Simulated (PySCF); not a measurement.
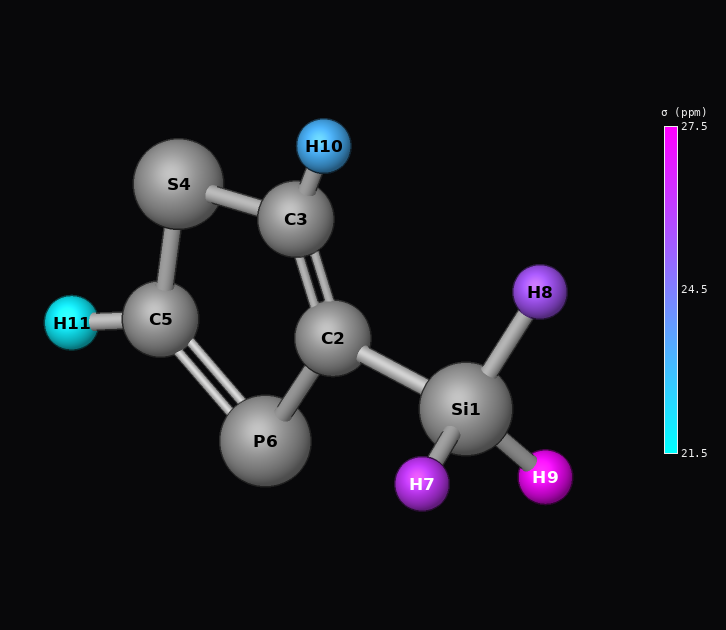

Atoms are coloured by their isotropic NMR shieldings (H only, the others grey). Geometry: a frame of a GFN2-xTB molecular-dynamics simulation, not a minimum. Properties computed with GIAO PBE0/pcSseg-1 NMR shielding, non-relativistic, gas phase (PySCF 2.14.0).

Give the isotropic NMR shieldings of the H atoms atom by atom.

```
atom  σ (ppm)
  H7    26.19
  H8    25.47
  H9    27.32
 H10    23.24
 H11    21.86
```

The PBE0/pcSseg-1 NMR shielding run behind this (11 atoms in its input) took 38 s of wall time on one thread (processor not recorded).
